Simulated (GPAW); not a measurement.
# FeCoFe MgO3 FeCoFe 001: which magnetic order is lowest, part 2 of 2

Aim: find out whether FeCoFe MgO3 FeCoFe 001 carries moments, and which collinear order costs least.

GPAW 26.7.0; PBE; plane waves with GPAW's PAW setups, scalar-relativistic.

So far. Step 2 (Order 1, typed as ferro ++++++): After 46 cycles the largest moment stands at 2.98 μB.

## 3. Run 2 (antiferro +++---)

An opposed order shows whether the pairs that it reverses prefer unlike signs.

File order2.py:

```python
import json
import numpy as np
from ase import Atoms
from ase.parallel import paropen, parprint
from gpaw import GPAW

atoms = Atoms(['Fe', 'Co', 'Fe', 'Mg', 'O', 'Mg', 'O', 'Mg', 'O', 'Fe', 'Co', 'Fe'],
    cell=[[2.866, 0.0, 0.0],
         [0.0, 2.866, 0.0],
         [0.0, 0.0, 26.258318]],
    scaled_positions=[[0.0, 0.0, 0.228499],
         [0.5, 0.5, 0.283209],
         [0.0, 0.0, 0.337918],
         [0.5, 0.5, 0.419797],
         [0.0, 0.0, 0.419797],
         [0.0, 0.0, 0.5],
         [0.5, 0.5, 0.5],
         [0.5, 0.5, 0.580203],
         [0.0, 0.0, 0.580203],
         [0.0, 0.0, 0.662082],
         [0.5, 0.5, 0.716791],
         [0.0, 0.0, 0.771501]],
    pbc=True,
    magmoms=[2.6, 1.8, 2.6, 0.0, 0.0, 0.0, 0.0, 0.0, 0.0, -2.6, -1.8, -2.6])
atoms.calc = GPAW(mode={'name': 'pw', 'ecut': 600},
    xc='PBE',
    kpts={'size': (16, 16, 1), 'gamma': True},
    occupations={'name': 'fermi-dirac', 'width': 0.05},
    convergence={'density': 1e-05, 'energy': 1e-05},
    maxiter=200,
    mixer={'name': 'pulay', 'beta': 0.03, 'nmaxold': 8, 'weight': 100},
    symmetry={'tolerance': 1e-4},
    txt='order2.txt')
e = atoms.get_potential_energy(force_consistent=True)
res = {'free_energy': e, 'energy_sigma0': atoms.get_potential_energy(), 'fermi_energy': atoms.calc.get_fermi_level()}
res['moments'] = atoms.get_magnetic_moments().tolist()
res['total'] = atoms.get_magnetic_moment()
parprint('site moments (muB):', np.round(res['moments'], 3))
parprint(f"total moment: {res['total']:.3f} muB")
parprint(f'free energy: {e:.6f} eV')
atoms.calc.write('order2.gpw')
with paropen('results.json', 'w') as f:
    json.dump(res, f)
```

Started as:

```bash
$ OMP_NUM_THREADS=1 mpirun -n 4 gpaw python order2.py > order2.log
```

Output:

```text
site moments (muB): [ 2.983  1.846  2.811 -0.007  0.024 -0.     0.     0.007 -0.024 -2.811
 -1.846 -2.983]
total moment: 0.000 muB
free energy: -84.005570 eV

--- order2.txt ---
Input parameters:
  mode=PW(ecut=600),
  convergence={'density': 1e-05, 'energy': 1e-05},
  kpts=MonkhorstPack(size=(16, 16, 1), gamma=True),
  maxiter=200,
  mixer=Pulay(name='pulay', nmaxold=8, beta=0.03, weight=100, sigma=0.015, g_ss=None),
  occupations=Occupations(name='fermi-dirac', width=0.05),
  symmetry=Symmetry(tolerance=0.0001),
  xc=XC(name='PBE')

Diagonalizing LCAO Hamiltonian
Converting LCAO to pw mode
   .------.
  /|      |
 * |      |
 | |      |
 | |      |
 | |      |
 | |      |
 | |      |
 | |      |
 Fe|      |
 | |  Co  |
 | |      |
 | |      |
 Fe|      |
 | |  Mg  |
 O |      |
 | |      |
 | |  O   |
 Mg|      |
 | |      |
 | |  Mg  |
 O |      |
 | |      |
 Fe|      |
 | |  Co  |
 | |      |
 | |      |
 Fe|      |
 | |      |
 | |      |
 | |      |
 | |      |
 | .------.
 |/      /
 *------*

Atoms  # Å, Bohr magnetons
|    | symbol |        x |        y |         z |    initial magnetic moments |
|----|--------|----------|----------|-----------|-----------------------------|
|  0 |     Fe | 0.000000 | 0.000000 |  5.999999 | ( 0.0000,  0.0000,  2.6000) |
|  1 |     Co | 1.433000 | 1.433000 |  7.436592 | ( 0.0000,  0.0000,  1.8000) |
|  2 |     Fe | 0.000000 | 0.000000 |  8.873158 | ( 0.0000,  0.0000,  2.6000) |
|  3 |     Mg | 1.433000 | 1.433000 | 11.023163 | ( 0.0000,  0.0000,  0.0000) |
|  4 |      O | 0.000000 | 0.000000 | 11.023163 | ( 0.0000,  0.0000,  0.0000) |
|  5 |     Mg | 0.000000 | 0.000000 | 13.129159 | ( 0.0000,  0.0000,  0.0000) |
|  6 |      O | 1.433000 | 1.433000 | 13.129159 | ( 0.0000,  0.0000,  0.0000) |
|  7 |     Mg | 1.433000 | 1.433000 | 15.235155 | ( 0.0000,  0.0000,  0.0000) |
|  8 |      O | 0.000000 | 0.000000 | 15.235155 | ( 0.0000,  0.0000,  0.0000) |
|  9 |     Fe | 0.000000 | 0.000000 | 17.385160 | ( 0.0000,  0.0000, -2.6000) |
| 10 |     Co | 1.433000 | 1.433000 | 18.821726 | ( 0.0000,  0.0000, -1.8000) |
| 11 |     Fe | 0.000000 | 0.000000 | 20.258319 | ( 0.0000,  0.0000, -2.6000) |

Unit cell  # Å
| periodic |        x |        y |         z |   lengths |    angles |
|----------|----------|----------|-----------|-----------|-----------|
|      yes | 2.866000 | 0.000000 |  0.000000 |  2.866000 | 90.000000 |
|      yes | 0.000000 | 2.866000 |  0.000000 |  2.866000 | 90.000000 |
|      yes | 0.000000 | 0.000000 | 26.258318 | 26.258318 | 90.000000 |

Number of symmetries: 8

BZ-sampling:
  Number of BZ points: 256
  Number of IBZ points: 45

  Monkhorst-Pack size: [16, 16, 1]
  Monkhorst-Pack shift: [0.03125, 0.03125, 0.0]

Plane wave coefficients: 7264
Cutoff: 600.0 eV

Spin-components: 2 (collinear spins)
Bands:           63
Projectors:      66
Spin-degeneracy: 1
Datatype:        complex128

Parallelization:
  kpt:    4
  domain: 1
  band:   1

Density:
  Valence electrons: 98.0
  Components: 2
  Grid points: [ 18  18 150]
  Charge: 0.0  # |e|

Potential:
  Grid points: [ 18  18 150]

[... setups left out ...]
Reference energy: -236754.729781  # eV

eigensolver:
  PPCG
  Converge bands: occupied
  niter=2

density mixing:
  Pulay-Mixer
  Linear mixing parameters: 0.03
  Old densities: 8
  Fourier metric: weight=100, sigma=0.015

occupation numbers:
  Fermi-Dirac:
    width: 0.0500  # eV

poisson solver:
  ecut: 4800.0  # eV

xc functional:
  name: PBE with 2 nearest neighbor stencil

convergence criteria:
- Maximum integral of absolute [dens]ity change: 1e-05 electrons / valence electron
- Maximum [total energy] change in last 3 cyles: 1e-05 eV / valence electron
- Maximum integral of absolute [eigenst]ate change: 4e-08 eV^2 / valence electron
maximum number of iterations: 200

SCF iterations
|iter     |      energy | eigst |  dens |  magmom |
|---------|-------------|-------|-------|---------|
|iter:   1|       0s |  -89.187517 | +0.48 |       |  -0.0000|
|iter:   2|      24s |  -87.771399 | -0.88 | -0.83 |  -0.0000|
|iter:   3|      46s |  -87.107338 | -1.56 | -0.91 |  +0.0000|
|iter:   4|      69s |  -86.167101 | -1.64 | -0.98 |  -0.0000|
|iter:   5|      92s |  -83.600216 | -0.17 | -1.01 |  +0.0000|
|iter:   6|     114s |  -83.712399 | -1.52 | -1.25 |  +0.0000|
|iter:   7|     136s |  -83.612436 | -2.22 | -1.25 |  +0.0000|
|iter:   8|     157s |  -83.697367 | -1.75 | -1.32 |  -0.0000|
|iter:   9|     180s |  -83.824535 | -1.81 | -1.41 |  +0.0000|
|iter:  10|     202s |  -83.912703 | -1.75 | -1.54 |  -0.0007|
[... 33 iterations left out ...]
|iter:  44|     871s |  -83.974191c| -8.01c| -4.39 |  +0.0000|
|iter:  45|     881s |  -83.974192c| -7.60c| -4.43 |  +0.0000|
|iter:  46|     891s |  -83.974192c| -7.89c| -4.65 |  +0.0000|
|iter:  47|     902s |  -83.974192c| -8.35c| -4.67 |  -0.0000|
|iter:  48|     913s |  -83.974193c| -8.44c| -4.68 |  -0.0000|
|iter:  49|     924s |  -83.974193c| -8.51c| -4.73 |  -0.0000|
|iter:  50|     935s |  -83.974194c| -8.45c| -4.80 |  +0.0000|
|iter:  51|     945s |  -83.974194c| -8.60c| -4.90 |  +0.0000|
|iter:  52|     956s |  -83.974194c| -8.82c| -4.95 |  +0.0000|
|iter:  53|     967s |  -83.974195c| -8.85c| -5.01c|  +0.0000|

Converged in 53 steps
Energy contributions relative to reference atoms: (reference = -236754.729781)

Energy contributions:
  Kinetic:         100.678313
  Coulomb:         -82.222900
  Zero:              0.272718
  External:          0.000000
  Xc:             -102.670950
  Entropy:          -0.062752
  Spinorbit:         0.000000
  ----------------------------
  Free energy:     -84.005570
  Extrapolated:    -83.974195

dipole moment: (-48.020289, -48.020289, -0.000530)  # |e|*Ang

Total magnetic moment: (0.000000, 0.000000, 0.000000)

Local magnetic moments
|        x |        y |         z |
|----------|----------|-----------|
| 0.000000 | 0.000000 |  2.983422 |  # Fe   0
| 0.000000 | 0.000000 |  1.846000 |  # Co   1
| 0.000000 | 0.000000 |  2.810943 |  # Fe   2
| 0.000000 | 0.000000 | -0.006834 |  # Mg   3
| 0.000000 | 0.000000 |  0.023712 |  # O    4
| 0.000000 | 0.000000 | -0.000000 |  # Mg   5
| 0.000000 | 0.000000 |  0.000000 |  # O    6
| 0.000000 | 0.000000 |  0.006834 |  # Mg   7
| 0.000000 | 0.000000 | -0.023712 |  # O    8
| 0.000000 | 0.000000 | -2.810943 |  # Fe   9
| 0.000000 | 0.000000 | -1.846000 |  # Co  10
| 0.000000 | 0.000000 | -2.983422 |  # Fe  11

Fermi level: 4.038
Eigenvalues  # (at kpt = [0.000, 0.000, 0.000])
| band index |      eig [eV] | occ [0-1] |      eig [eV] | occ [0-1] |
|------------|---------------|-----------|---------------|-----------|
|          0 |       -71.884 |     1.000 |       -71.884 |     1.000 |
|        ... |               |           |               |           |
|         41 |         2.610 |     1.000 |         2.610 |     1.000 |
|         42 |         2.610 |     1.000 |         2.610 |     1.000 |
|         43 |         2.748 |     1.000 |         2.748 |     1.000 |
|         44 |         2.791 |     1.000 |         2.791 |     1.000 |
|         45 |         2.970 |     1.000 |         2.970 |     1.000 |
|         46 |         2.972 |     1.000 |         2.972 |     1.000 |
|         47 |         2.972 |     1.000 |         2.972 |     1.000 |
|         48 |         3.303 |     1.000 |         3.303 |     1.000 |
|         49 |         4.177 |     0.058 |         4.177 |     0.058 |
|         50 |         4.246 |     0.015 |         4.246 |     0.015 |
|         51 |         4.294 |     0.006 |         4.294 |     0.006 |
|         52 |         4.294 |     0.006 |         4.294 |     0.006 |
|         53 |         4.542 |     0.000 |         4.542 |     0.000 |
|         54 |         5.111 |     0.000 |         5.111 |     0.000 |
|         55 |         5.188 |     0.000 |         5.188 |     0.000 |
|         56 |         5.190 |     0.000 |         5.190 |     0.000 |
|        ... |               |           |               |           |
|         62 |         8.000 |     0.000 |         8.000 |     0.000 |

No gap
No difference between direct/indirect transitions
```

Run time: 17 min. Hardware: 4 MPI ranks of Intel Xeon Platinum 8259CL at 2.50GHz (Skylake/Cascade Lake), shared host; peak memory 1.9 GiB; 68 min of CPU time.

Spin moment in the augmentation sphere by atom:

| atom | spin moment in the augmentation sphere (μB) |
| --- | --- |
| Fe1 | 2.98 |
| Co2 | 1.85 |
| Fe3 | 2.81 |
| Mg4 | -0.01 |
| O5 | 0.02 |
| Mg6 | 0.00 |
| O7 | 0.00 |
| Mg8 | 0.01 |
| O9 | -0.02 |
| Fe10 | -2.81 |
| Co11 | -1.85 |
| Fe12 | -2.98 |

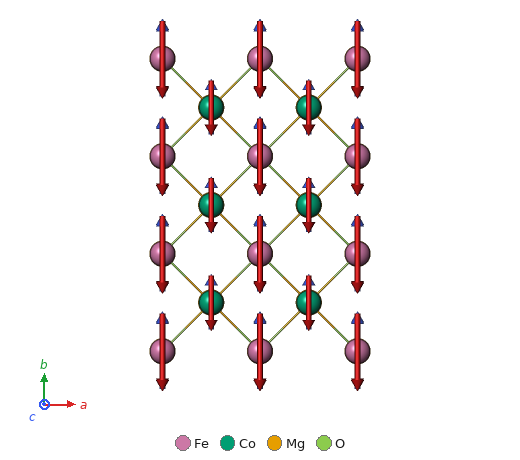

Spin moment in the augmentation sphere as arrows, the longest 2.98 μB. Up and down stand for the sign. Arrows give size and sign along the axis of quantisation, drawn up and down the page. The two directions have two colours. O lies hidden behind other atoms in this view. 2×3×1 cells are drawn. Some periodic images of atoms are drawn too.

Read from the output:

```yaml
magnetization: 0 μB
final_state: antiferromagnetic
```

It lies level with the first start, and its largest moment is 2.98 μB against 2.98 μB.

## 4. The states side by side

These are free energies at a smearing of 0.05 eV, so its entropy term is in the differences. They are divided by the number of seeded atoms, so that cells of unlike size compare.

Orders:

| start | final state | typed order kept | energy over the lowest (meV a seeded atom) | largest site moment (μB) | net moment (μB a primitive cell) | mesh matched | CPU time (s) |
| --- | --- | --- | --- | --- | --- | --- | --- |
| ferro ++++++ | ferromagnetic | yes | 0 | 2.984 | 15.6 | yes | 4095 |
| antiferro +++--- | antiferromagnetic | yes | 0.01429 | 2.983 | 0 | yes | 4055 |

## 5. What came out

```
lowest state found  : ferromagnetic (typed ferro ++++++)
largest site moment : 2.98 μB
next state          : antiferromagnetic, 0.0143 meV a seeded atom higher
```

The lowest state found is ferromagnetic, reached from the start ferro ++++++, with moments up to 2.98 μB. The two lowest states lie so close that the mesh, the functional or spin–orbit coupling could swap them. Only 2 starts are shown; other collinear patterns, canted and longer-period orders are not.

[Logs and program files are shortened in this print: banners, set-up blocks, solver, clock and traceback lines can be left out without a mark of their own.]

[Logs are printed without paths, hosts, clocks, repeated set-up lines and the standing remarks that a program may print on its own settings, such as how far it seeks lower states.]

[Hosts, paths, dates, database ids (printed as entryN), source tags and the programs' standing remarks are cut or masked in the printed files.]

[Where a cell is said to come from a database of computed structures, the database is the Materials Project.]
